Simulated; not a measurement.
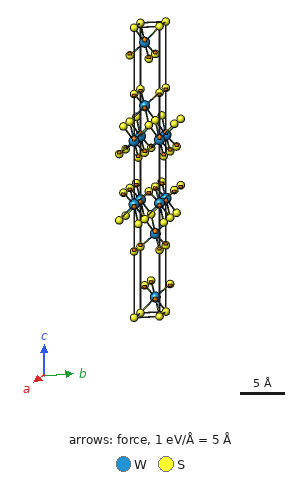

Starting geometry of a crystal of W₂S₃ (built on the tetradymite_166 type) with the computed forces as orange arrows. A ball-and-stick model of the conventional cell (3 times the calculation's cell), seen slightly off an axis. Lengths and directions refer to the drawn axes.

Case: tetradymite type (R-3m, No. 166).

The calculation used DFT PBE, scalar-relativistic, plane waves, PAW. (plane-wave cutoff 420 eV; k-point mesh 12 × 12 × 12; occupations gaussian; smearing width 0.1 eV; no spin polarisation; cell and atoms relaxed; force threshold 0.01 eV/Å; at most 80 steps)

> Is this structure relaxed? If not, where do the atoms go?

It isn't relaxed: the largest force vector, on W atoms, is 0.14 eV/Å. The atoms end up moving mostly along the starting forces (cosine between the two patterns 0.91). The largest moves relative to the cell, 0.12 Å, are those of S atoms. Largest moves by element: S 0.12 Å, W 0.07 Å. Cell: a = b 3.053 → 3.075 Å (+0.7 %), c 34.054 → 34.775 Å (+2.1 %). Volume +3.5 %. Some distances before and after: W–W 3.053 → 3.075 Å, S–W 2.628 → 2.612 Å. The space group stays R-3m (No. 166). The energy falls by 3.0 meV per atom in 6 accepted moves (9 points after the start). The largest force component goes from 0.14 to 0.0026 eV/Å. Pressure: 0.14 GPa at the start and 0.01 GPa at the end. The line search rejected the trial steps at points 1, 6 of the run, counted from 0. At 1 point the geometry stayed and the basis and grid were re-selected for the new cell (energy shift of 0.1 meV per atom at most each time). The run took 9.2 min on 1 thread of Arm Neoverse N1 (shared host), peak memory 0.63 GiB.
